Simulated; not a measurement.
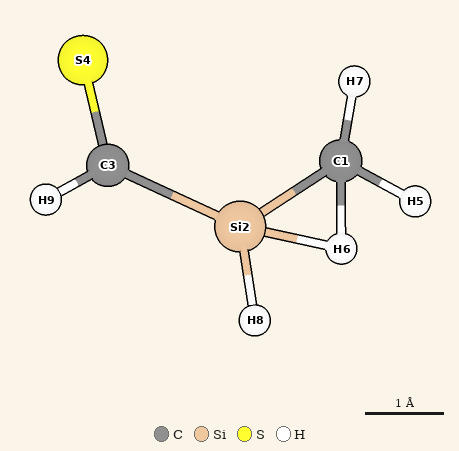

This is the input geometry for a relaxation of C₂H₅SSi (charge +1). The picture is a ball-and-stick view, seen at a tilt.

The run was meant to prepare an end point of a later path (hydrogen shift) calculation, from a guessed geometry; whether the relaxed structure still is that end point isn't judged here.

The calculation used RHF/STO-3G.

Input
```yaml
crystal:
  periodic: [false, false, false]
  atoms:
    - { symbol: C, position_ang: [0.02911, 0.1345, -1.42972] }
    - { symbol: Si, position_ang: [-0.20208, -0.76741, 0.19132] }
    - { symbol: C, position_ang: [0.06779, 0.2267, 1.76573] }
    - { symbol: S, position_ang: [0.47772, 1.80391, 1.70025] }
    - { symbol: H, position_ang: [-0.1513, -0.50824, -2.29444] }
    - { symbol: H, position_ang: [-0.49145, -0.9665, -1.20518] }
    - { symbol: H, position_ang: [1.04399, 0.52993, -1.52013] }
    - { symbol: H, position_ang: [-0.56931, -2.16582, 0.35118] }
    - { symbol: H, position_ang: [-0.04607, -0.24118, 2.74226] }
total_charge: 1
basis:
  gaussian: { orbitals: STO-3G }
hamiltonian:
  xc: hf
relax:
  f_tol: 0.02
  max_steps: 50
```

Launched with:
```bash
dft run input.yaml --threads 1 --pin off --max-ram 2048MiB --backend cpu --events-out ev --progress --plain --runs-dir out
```

Q: Where does the relaxation end?

A: The atom that moves furthest after the best rigid fit is H6 (1.44 Å). By element the largest moves are H 1.44 Å, C 0.43 Å, S 0.27 Å, Si 0.15 Å. Near-neighbour distances that change, for instance: Si2–H6 1.440 → 2.435 Å, C1–H6 1.238 → 1.086 Å, Si2–C3 1.881 → 1.812 Å, C3–S4 1.631 → 1.596 Å. Bonds break: Si2–H6 (1.44 → 2.44 Å). Among the angles between lasting bonds that change: Si2–C1–H6 50.3° → 109.9°, H5–C1–H6 63.3° → 107.5°, H6–C1–H7 136.6° → 109.2°. Over 15 accepted moves (16 points after the start) the energy falls by 8.954 eV. The largest force component goes from 5.7 to 0.012 eV/Å. The line search rejected the trial step at point 15 of the run, counted from 0. The forces were under the threshold at step 13 (counted from 0), but the run went on from there. The run took 4.9 s on 1 thread of AMD EPYC 9R45 96-Core Processor (Zen 5), on a shared host, peak memory 0.12 GiB.

Final geometry:

```xyz
9

C     0.1287   -0.2878   -1.4007
Si   -0.2705   -0.7996    0.3231
C     0.0627    0.2619    1.7533
S     0.7258    1.7105    1.6641
H    -0.7821   -0.2556   -1.9922
H     0.7895   -1.0181   -1.8586
H     0.6018    0.6863   -1.4277
H    -0.8686   -2.0846    0.5324
H    -0.2290   -0.1670    2.7075
```

The end point in the same view:

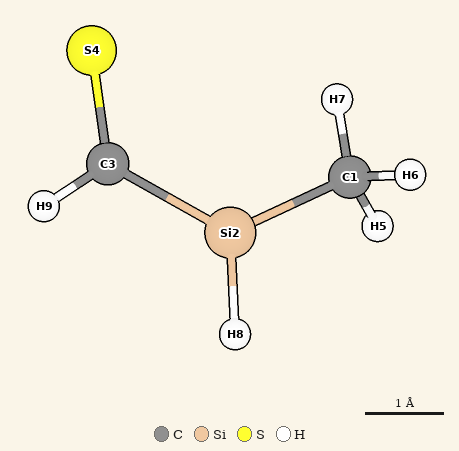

Limits of the set-up: STO-3G is a minimal basis, so the numbers are rough.
